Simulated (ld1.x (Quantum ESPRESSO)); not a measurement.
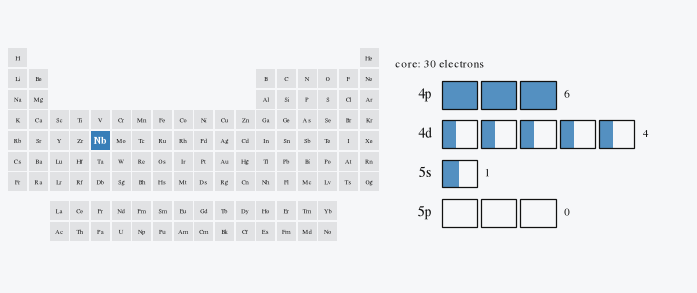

Left, the place of niobium in the periodic table; right, the valence shells of the reference configuration: a box for each of the 2l + 1 orbitals, shaded by the share of the shell that is filled, with the electron count at the right.

**Nb: pseudopotential generation (part 1 of 2)**

- system: niobium (Nb, Z = 41), core [Ar] 3d10 4s2, reference valence 4p6 4d4 5s1 5p0, valence charge 11.
- method: TM potential, PBEsol, scalar-relativistic, made with ld1.x (Quantum ESPRESSO) 7.5

## The input
```
 &input
   title='Nb', zed=41., rel=1, dft='PBESOL', iswitch=3,
   config='[Kr] 4d4 5s1 5p0',
   nld=3, rlderiv=2.95, eminld=-5.0, emaxld=5.0, deld=0.02
 /
 &inputp
   pseudotype=2, tm=.true., lloc=1,
   nlcc=.false.,
   file_pseudopw='Nb.UPF', file_wfcaegen='ae.wfc', file_wfcncgen='nc.wfc', file_beta='beta', file_chi='chi'
 /
3
5S  1  0   1.00   0.00  2.70  2.70  0.0
4D  3  2   4.00   0.00  2.65  2.65  0.0
4P  2  1   6.00   0.00  1.50  1.50  0.0
 &test
   configts(1)='4p6 4d4 5s1 5p0'
 /
```

## Input of the test run
```
 &input
   title='Nb', zed=41., rel=1, dft='PBESOL', iswitch=2,
   config='[Kr] 4d4 5s1 5p0'
 /
 &test
   file_pseudo='Nb.UPF', nconf=8,
   configts(1)='4p6 4d4 5s1 5p0',
   configts(2)='4p6 4d4 5s0 5p0',
   configts(3)='4p6 4d3 5s0 5p0',
   configts(4)='4p6 4d2 5s0 5p0',
   configts(5)='4p6 4d4.5 5s0.5 5p0',
   configts(6)='4p6 4d3 5s1 5p1',
   configts(7)='4p6 4d5 5s0 5p0',
   configts(8)='4p6 4d3 5s2 5p0'
 /
```

Hardware: 1 CPU thread, shared host.

Launched with:
```bash
ld1.x < Nb.in > Nb.out
```

## Output
```
     Program LD1 v.7.5
     --------------------------- All-electron run ----------------------------

     Nb
     scalar relativistic calculation

     atomic number is 41.00
     dft =PBESOL   lsd =0 sic =0 latt =0  beta=0.20 tr2=1.0E-14
     Exchange-correlation= PBESOL
                           (   1   4  10   8   0   0   0)
     mesh =1227 r(mesh) = 100.62774 a.u. xmin = -7.00 dx = 0.01250
     1 Ry =  13.60569312 eV, c = 137.03599908

     n l     nl                  e(Ry)          e(Ha)          e(eV)
     1 0     1S 1( 2.00)     -1381.5176      -690.7588    -18796.5052
     2 0     2S 1( 2.00)      -193.2514       -96.6257     -2629.3197
     2 1     2P 1( 6.00)      -172.5933       -86.2966     -2348.2512
     3 0     3S 1( 2.00)       -32.2234       -16.1117      -438.4211
     3 1     3P 1( 6.00)       -25.4721       -12.7361      -346.5662
     4 0     4S 1( 2.00)        -4.2887        -2.1444       -58.3508
     4 1     4P 1( 6.00)        -2.5351        -1.2676       -34.4920
     3 2     3D 1(10.00)       -14.4272        -7.2136      -196.2919
     4 2     4D 1( 4.00)        -0.2246        -0.1123        -3.0555
     5 0     5S 1( 1.00)        -0.2950        -0.1475        -4.0131
     5 1     5P 1( 0.00)        -0.0798        -0.0399        -1.0851

     final scf error:  8.3E-15 reached in  32 iterations

     Etot =   -7634.997112 Ry,   -3817.498556 Ha, -103879.427706 eV

     Ekin =    7860.604596 Ry,    3930.302298 Ha,  106948.973888 eV
     Encl =  -18398.963081 Ry,   -9199.481541 Ha, -250330.645463 eV
     Eh   =    3136.410774 Ry,    1568.205387 Ha,   42673.042504 eV
     Exc  =    -233.049401 Ry,    -116.524701 Ha,   -3170.798635 eV

     normalization and overlap integrals

     s(1S/1S) =  1.000000  <r> =   0.0361  <r2> =    0.0018  r(max) =   0.0235
     s(2S/2S) =  1.000000  <r> =   0.1581  <r2> =    0.0295  r(max) =   0.1335
     s(2P/2P) =  1.000000  <r> =   0.1378  <r2> =    0.0232  r(max) =   0.1066
     s(3S/3S) =  1.000000  <r> =   0.4436  <r2> =    0.2255  r(max) =   0.3961
     s(3P/3P) =  1.000000  <r> =   0.4461  <r2> =    0.2318  r(max) =   0.3912
     s(4S/4S) =  1.000000  <r> =   1.1589  <r2> =    1.5243  r(max) =   1.0371
     s(4P/4P) =  1.000000  <r> =   1.3033  <r2> =    1.9530  r(max) =   1.1179
     s(3D/3D) =  1.000000  <r> =   0.4331  <r2> =    0.2263  r(max) =   0.3325
     s(4D/4D) =  1.000000  <r> =   2.2144  <r2> =    6.2572  r(max) =   1.5090
     s(5S/5S) =  1.000000  <r> =   3.7020  <r2> =   15.7516  r(max) =   3.0769
     s(5P/5P) =  1.000000  <r> =   5.3977  <r2> =   34.4369  r(max) =   4.2056

     ------------------------ End of All-electron run ------------------------

     --------------------- Generating NC pseudopotential ---------------------

      Generating local pot.: lloc=1, matching radius rcloc =   1.5000

      Wfc   5S  rcut= 2.682  Using Troullier-Martins method

      Wfc   4D  rcut= 2.682  Using Troullier-Martins method

     ------------------- End of pseudopotential generation -------------------

     --------------------------- All-electron run ----------------------------

     Nb
     scalar relativistic calculation

     atomic number is 41.00
     dft =PBESOL   lsd =0 sic =0 latt =0  beta=0.20 tr2=1.0E-14
     Exchange-correlation= PBESOL
                           (   1   4  10   8   0   0   0)
     mesh =1227 r(mesh) = 100.62774 a.u. xmin = -7.00 dx = 0.01250
     1 Ry =  13.60569312 eV, c = 137.03599908

     n l     nl                  e(Ry)          e(Ha)          e(eV)
     1 0     1S 1( 2.00)     -1381.5176      -690.7588    -18796.5052
     2 0     2S 1( 2.00)      -193.2514       -96.6257     -2629.3197
     2 1     2P 1( 6.00)      -172.5933       -86.2966     -2348.2512
     3 0     3S 1( 2.00)       -32.2234       -16.1117      -438.4211
     3 1     3P 1( 6.00)       -25.4721       -12.7361      -346.5662
     4 0     4S 1( 2.00)        -4.2887        -2.1444       -58.3508
     4 1     4P 1( 6.00)        -2.5351        -1.2676       -34.4920
     3 2     3D 1(10.00)       -14.4272        -7.2136      -196.2919
     4 2     4D 1( 4.00)        -0.2246        -0.1123        -3.0555
     5 0     5S 1( 1.00)        -0.2950        -0.1475        -4.0131
     5 1     5P 1( 0.00)        -0.0798        -0.0399        -1.0851

     final scf error:  8.3E-15 reached in  32 iterations

     Etot =   -7634.997112 Ry,   -3817.498556 Ha, -103879.427706 eV

     Ekin =    7860.604596 Ry,    3930.302298 Ha,  106948.973888 eV
     Encl =  -18398.963081 Ry,   -9199.481541 Ha, -250330.645463 eV
     Eh   =    3136.410774 Ry,    1568.205387 Ha,   42673.042504 eV
     Exc  =    -233.049401 Ry,    -116.524701 Ha,   -3170.798635 eV

     normalization and overlap integrals

     s(1S/1S) =  1.000000  <r> =   0.0361  <r2> =    0.0018  r(max) =   0.0235
     s(2S/2S) =  1.000000  <r> =   0.1581  <r2> =    0.0295  r(max) =   0.1335
     s(2P/2P) =  1.000000  <r> =   0.1378  <r2> =    0.0232  r(max) =   0.1066
     s(3S/3S) =  1.000000  <r> =   0.4436  <r2> =    0.2255  r(max) =   0.3961
     s(3P/3P) =  1.000000  <r> =   0.4461  <r2> =    0.2318  r(max) =   0.3912
     s(4S/4S) =  1.000000  <r> =   1.1589  <r2> =    1.5243  r(max) =   1.0371
     s(4P/4P) =  1.000000  <r> =   1.3033  <r2> =    1.9530  r(max) =   1.1179
     s(3D/3D) =  1.000000  <r> =   0.4331  <r2> =    0.2263  r(max) =   0.3325
     s(4D/4D) =  1.000000  <r> =   2.2144  <r2> =    6.2572  r(max) =   1.5090
     s(5S/5S) =  1.000000  <r> =   3.7020  <r2> =   15.7516  r(max) =   3.0769
     s(5P/5P) =  1.000000  <r> =   5.3977  <r2> =   34.4369  r(max) =   4.2056

     ------------------------ End of All-electron run ------------------------

     Computing logarithmic derivative in   2.94526
     Message from routine run_pseudo:
     Warning: convergence not achieved
     Computing logarithmic derivative in   2.94526
     Computing the partial wave expansion
     R is outside the sphere for l=    0 j= 0.00
       no projector for channel:   1
     R is outside the sphere for l=    2 j= 0.00

     ---------------------- Testing the pseudopotential ----------------------

     Nb
     scalar relativistic calculation

     atomic number is 41.00   valence charge is 11.00
     dft =PBESOL   lsd =0 sic =0 latt =0  beta=0.20 tr2=1.0E-14
     mesh =1227 r(mesh) = 100.62774 xmin = -7.00 dx = 0.01250

     n l     nl             e AE (Ry)        e PS (Ry)    De AE-PS (Ry)
     2 1     4P   1( 6.00)       -2.53511       -2.53513        0.00002
     3 2     4D   1( 4.00)       -0.22458       -0.22458        0.00000
     1 0     5S   1( 1.00)       -0.29496       -0.29496        0.00000
     3 1     5P   1( 0.00)       -0.07976       -0.08084        0.00109

     eps = 2.0E-10  iter =201

     Etot =   -7634.997112 Ry,   -3817.498556 Ha, -103879.427706 eV
     Etotps =   -75.192793 Ry,     -37.596397 Ha,   -1023.050070 eV

     Ekin =      31.454996 Ry,      15.727498 Ha,     427.967020 eV
     Encl =    -158.551689 Ry,     -79.275844 Ha,   -2157.205620 eV
     Ehrt =      61.806481 Ry,      30.903240 Ha,     840.920013 eV
     Ecxc =      -9.890362 Ry,      -4.945181 Ha,    -134.565224 eV
     Epseu=      -0.012220 Ry,      -0.006110 Ha,      -0.166259 eV

     ---------------------- End of pseudopotential test ----------------------
```

## Output of the test run (extracts)
```
     ---------------------- Testing the pseudopotential ----------------------

     Nb
     scalar relativistic calculation

     atomic number is 41.00   valence charge is 11.00
     dft =PBESOL   lsd =0 sic =0 latt =0  beta=0.20 tr2=1.0E-14
     mesh =1227 r(mesh) = 100.62774 xmin = -7.00 dx = 0.01250

     n l     nl             e AE (Ry)        e PS (Ry)    De AE-PS (Ry)
     2 1     4P   1( 6.00)       -2.53511       -2.53513        0.00002
     3 2     4D   1( 4.00)       -0.22458       -0.22458        0.00000
     1 0     5S   1( 1.00)       -0.29496       -0.29496        0.00000
     3 1     5P   1( 0.00)       -0.07976       -0.08084        0.00109

     eps = 3.8E-11  iter =201

     Etot =   -7634.997112 Ry,   -3817.498556 Ha, -103879.427706 eV
     Etotps =   -75.192793 Ry,     -37.596397 Ha,   -1023.050070 eV

     Ekin =      31.454996 Ry,      15.727498 Ha,     427.967020 eV
     Encl =    -158.551689 Ry,     -79.275844 Ha,   -2157.205620 eV
     Ehrt =      61.806481 Ry,      30.903240 Ha,     840.920013 eV
     Ecxc =      -9.890362 Ry,      -4.945181 Ha,    -134.565224 eV
     Epseu=      -0.012220 Ry,      -0.006110 Ha,      -0.166259 eV

     ---------------------- End of pseudopotential test ----------------------

     ---------------------- Testing the pseudopotential ----------------------

     Nb
     scalar relativistic calculation

     atomic number is 41.00   valence charge is 11.00
     dft =PBESOL   lsd =0 sic =0 latt =0  beta=0.20 tr2=1.0E-14
     mesh =1227 r(mesh) = 100.62774 xmin = -7.00 dx = 0.01250

     n l     nl             e AE (Ry)        e PS (Ry)    De AE-PS (Ry)
     2 1     4P   1( 6.00)       -3.00825       -3.00409       -0.00416
     3 2     4D   1( 4.00)       -0.68389       -0.68328       -0.00061
     1 0     5S   1( 0.00)       -0.69013       -0.69125        0.00112
     3 1     5P   1( 0.00)       -0.41601       -0.41816        0.00215

     eps = 2.3E-15  iter = 18

     Etot =   -7634.508194 Ry,   -3817.254097 Ha, -103872.775634 eV
     Etotps =   -74.703262 Ry,     -37.351631 Ha,   -1016.389654 eV
     dEtot_ae =       0.488918 Ry
     dEtot_ps =       0.489532 Ry,   Delta E=      -0.000613 Ry

     Ekin =      32.009256 Ry,      16.004628 Ha,     435.508120 eV
     Encl =    -153.595855 Ry,     -76.797927 Ha,   -2089.778066 eV
     Ehrt =      56.883087 Ry,      28.441544 Ha,     773.933831 eV
     Ecxc =      -9.650683 Ry,      -4.825341 Ha,    -131.304227 eV
     Epseu=      -0.349068 Ry,      -0.174534 Ha,      -4.749312 eV

     ---------------------- End of pseudopotential test ----------------------

     ---------------------- Testing the pseudopotential ----------------------

     Nb
     scalar relativistic calculation

     atomic number is 41.00   valence charge is 11.00
     dft =PBESOL   lsd =0 sic =0 latt =0  beta=0.20 tr2=1.0E-14
     mesh =1227 r(mesh) = 100.62774 xmin = -7.00 dx = 0.01250

     n l     nl             e AE (Ry)        e PS (Ry)    De AE-PS (Ry)
     2 1     4P   1( 6.00)       -3.80928       -3.80485       -0.00442
     3 2     4D   1( 3.00)       -1.40228       -1.39977       -0.00251
     1 0     5S   1( 0.00)       -1.23580       -1.23390       -0.00191
     3 1     5P   1( 0.00)       -0.88659       -0.89065        0.00406

     eps = 7.7E-15  iter = 16

     Etot =   -7633.477140 Ry,   -3816.738570 Ha, -103858.747435 eV
     Etotps =   -73.673601 Ry,     -36.836800 Ha,   -1002.380404 eV
     dEtot_ae =       1.519972 Ry
     dEtot_ps =       1.519192 Ry,   Delta E=       0.000779 Ry

     Ekin =      30.658084 Ry,      15.329042 Ha,     417.124483 eV
     Encl =    -144.384530 Ry,     -72.192265 Ha,   -1964.451605 eV
     Ehrt =      49.379627 Ry,      24.689813 Ha,     671.844047 eV
     Ecxc =      -9.007491 Ry,      -4.503745 Ha,    -122.553152 eV
     Epseu=      -0.319291 Ry,      -0.159646 Ha,      -4.344177 eV

     ---------------------- End of pseudopotential test ----------------------

     ---------------------- Testing the pseudopotential ----------------------

     Nb
     scalar relativistic calculation

     atomic number is 41.00   valence charge is 11.00
     dft =PBESOL   lsd =0 sic =0 latt =0  beta=0.20 tr2=1.0E-14
     mesh =1227 r(mesh) = 100.62774 xmin = -7.00 dx = 0.01250

     n l     nl             e AE (Ry)        e PS (Ry)    De AE-PS (Ry)
     2 1     4P   1( 6.00)       -4.74700       -4.73987       -0.00714  !
     3 2     4D   1( 2.00)       -2.24627       -2.23782       -0.00845  !
     1 0     5S   1( 0.00)       -1.86517       -2.14071        0.27554  !
     3 1     5P   1( 0.00)       -1.44550       -1.45222        0.00672  !

     eps = 4.4E-15  iter = 18

     Etot =   -7631.661960 Ry,   -3815.830980 Ha, -103834.050648 eV
     Etotps =   -71.863398 Ry,     -35.931699 Ha,    -977.751340 eV
     dEtot_ae =       3.335152 Ry
     dEtot_ps =       3.329395 Ry,   Delta E=       0.005757 Ry

     Ekin =      28.533768 Ry,      14.266884 Ha,     388.221689 eV
     Encl =    -133.368447 Ry,     -66.684223 Ha,   -1814.570158 eV
     Ehrt =      41.434191 Ry,      20.717096 Ha,     563.740893 eV
     Ecxc =      -8.210771 Ry,      -4.105385 Ha,    -111.713230 eV
     Epseu=      -0.252140 Ry,      -0.126070 Ha,      -3.430534 eV

     ---------------------- End of pseudopotential test ----------------------

     ---------------------- Testing the pseudopotential ----------------------

     Nb
     scalar relativistic calculation

     atomic number is 41.00   valence charge is 11.00
     dft =PBESOL   lsd =0 sic =0 latt =0  beta=0.20 tr2=1.0E-14
     mesh =1227 r(mesh) = 100.62774 xmin = -7.00 dx = 0.01250

     n l     nl             e AE (Ry)        e PS (Ry)    De AE-PS (Ry)
     2 1     4P   1( 6.00)       -2.46646       -2.46400       -0.00246
     3 2     4D   1( 4.50)       -0.17815       -0.17791       -0.00024
     1 0     5S   1( 0.50)       -0.27345       -0.27407        0.00062
     3 1     5P   1( 0.00)       -0.06940       -0.07032        0.00092

     eps = 1.4E-10  iter =201

     Etot =   -7634.955548 Ry,   -3817.477774 Ha, -103878.862199 eV
     Etotps =   -75.150925 Ry,     -37.575462 Ha,   -1022.480423 eV
     dEtot_ae =       0.041564 Ry
     dEtot_ps =       0.041868 Ry,   Delta E=      -0.000304 Ry

     Ekin =      32.049678 Ry,      16.024839 Ha,     436.058081 eV
     Encl =    -159.500647 Ry,     -79.750323 Ha,   -2170.116854 eV
     Ehrt =      62.476679 Ry,      31.238340 Ha,     850.038523 eV
     Ecxc =      -9.988439 Ry,      -4.994220 Ha,    -135.899642 eV
     Epseu=      -0.188196 Ry,      -0.094098 Ha,      -2.560531 eV

     ---------------------- End of pseudopotential test ----------------------
```

(Continued in part 2.) Outcome of the run: generated, with a ghost state.

The calculation behind this took 3 s of wall time on one thread (processor not recorded).
